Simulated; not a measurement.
C$_{2}$H$_{7}$NOSi

The calculation's input:

```
crystal:
  periodic: [false, false, false]
  atoms:
    - { symbol: "N", position_ang: [-1.8291, 0.5682, 0.1032] }
    - { symbol: Si, position_ang: [-0.6099, -0.5134, 0.0303] }
    - { symbol: C, position_ang: [0.6757, -0.209, -1.2645] }
    - { symbol: O, position_ang: [1.5165, 0.6101, -0.3049] }
    - { symbol: C, position_ang: [0.9621, -0.0255, 0.8964] }
    - { symbol: H, position_ang: [-2.286, 0.649, 1.0211] }
    - { symbol: H, position_ang: [-1.4732, 1.5486, -0.064] }
    - { symbol: H, position_ang: [-1.0451, -1.8787, 0.2474] }
    - { symbol: H, position_ang: [0.4058, 0.3872, -2.0816] }
    - { symbol: H, position_ang: [1.2918, -1.0786, -1.5478] }
    - { symbol: H, position_ang: [0.8346, 0.7104, 1.7412] }
    - { symbol: H, position_ang: [1.6338, -0.8235, 1.257] }
basis:
  gaussian: { orbitals: def2-SVP }
hamiltonian:
  xc: pbe0
  dispersion: d4
relax:
  f_tol: 0.015
  max_steps: 40
output:
  orbitals: {}
```

Command:

```sh
dft run input.yaml --threads 2 --pin off --max-ram 3072MiB --backend cpu --events-out ev --progress --plain --runs-dir out
```

The fields are those of the run's last geometry, not of the input's.

Computed with RKS PBE0-D4/def2-SVP.

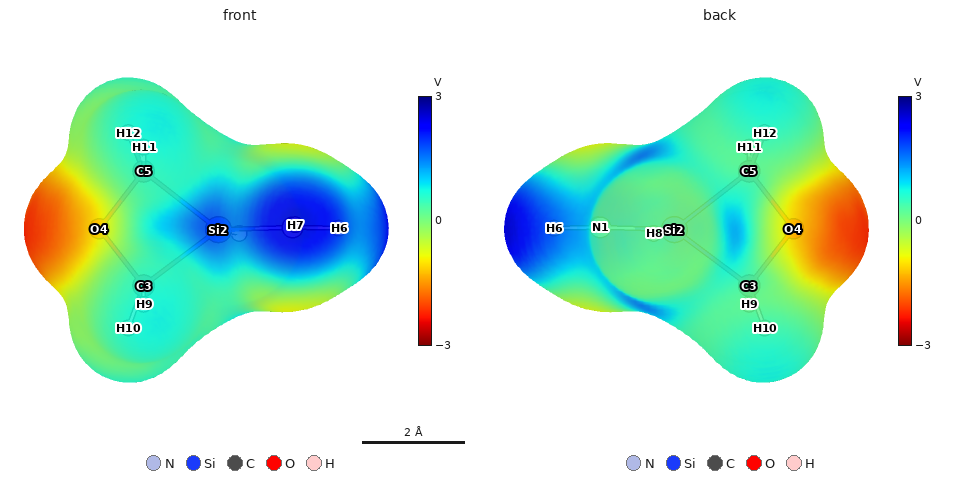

Figure 1. The molecular electrostatic potential painted on the density surface at 0.004 e/bohr³, seen from the front and from behind; red is negative and blue positive.

Where is the surface potential most negative and most positive?

The most negative region (about −2.2 V, or −51 kcal/mol for a unit charge) lies over O4, the most positive (about +2.5 V, or +58 kcal/mol for a unit charge) over H6 and H7. O4 is a likely acceptor of a hydrogen bond.

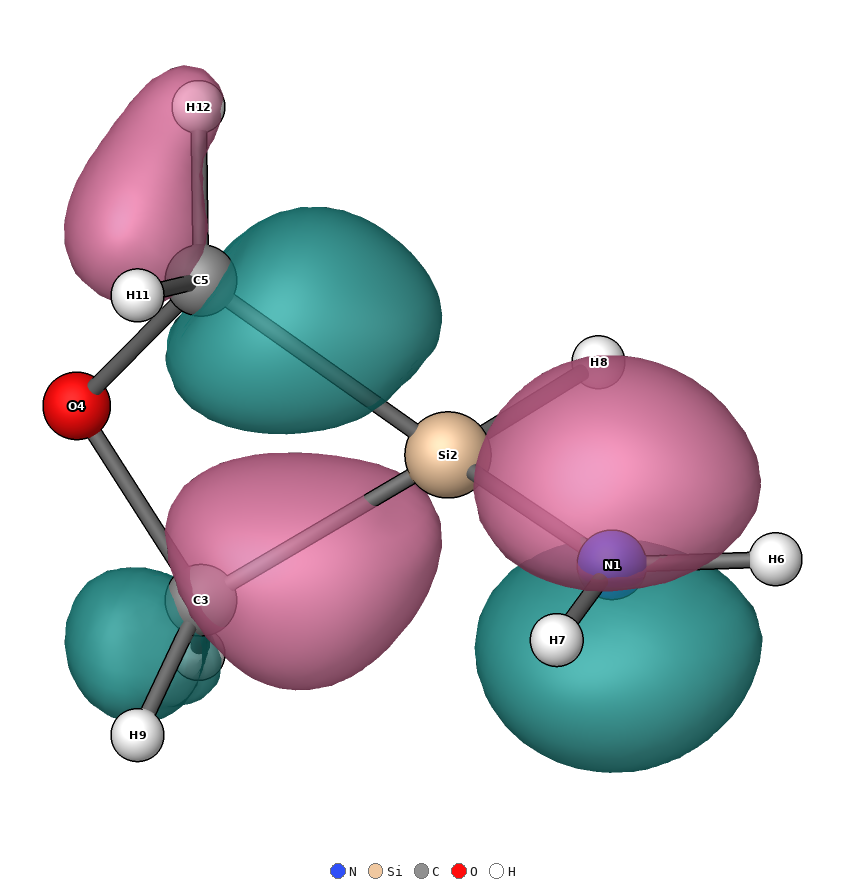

Figure 2. The HOMO−1 at ±0.15 Å⁻³ᐟ² (teal and pink are the two phases), seen at a tilt.

Describe this orbital and give its energy.

Its weight (Hirshfeld) is mainly on N1 (about 45 %), C3 (about 15 %), C5 (about 15 %) and Si2 (about 15 %). Its energy is −7.15 eV.

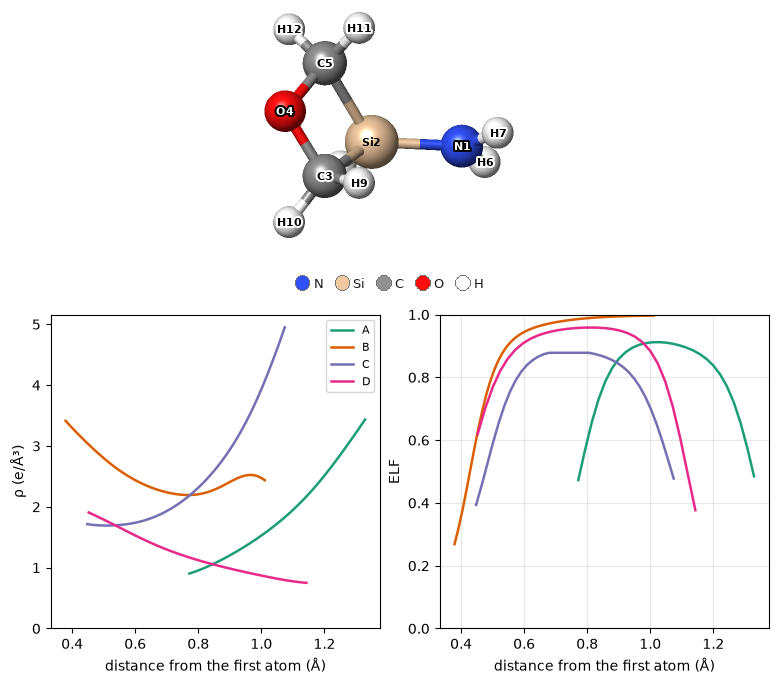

Figure 3. Total electron density and ELF along straight lines between neighbouring atoms. The curves leave out the atomic cores. The structure is drawn too.

Which curve belongs to which contact (C–O, C–Si, N–H and Si–N)? The first atom named is at distance zero.

Curve A: Si–N (1.71 Å): ρ is about 1.1 e/Å³ halfway; the ELF peaks at about 0.90 between the atoms, as expected for a shared but strongly polarised pair. Curve B: N–H (1.01 Å): the density is about 2.8 e/Å³ at the midpoint; the ELF climbs to about 1 towards the hydrogen, as it does in any bond to H; a covalent bond by its length. Curve C: C–O (1.43 Å): ρ is about 2 e/Å³ halfway, with its minimum of 1.7 e/Å³ about 0.5 Å from C; the ELF peaks at about 0.90 between the atoms; a shared but strongly polarised pair. Curve D: C–Si (1.90 Å): the density is about 0.92 e/Å³ at the midpoint; the ELF peaks at about 0.95 between the atoms (a shared electron pair).

Cost: the PBE0-D4/def2-SVP relaxation behind this (12 atoms in its input) needed 35 s of wall time on 2 threads of AMD EPYC 7B13 (Zen 3), with a peak memory of 0.27 GiB. The host was shared, and the program was a development build.
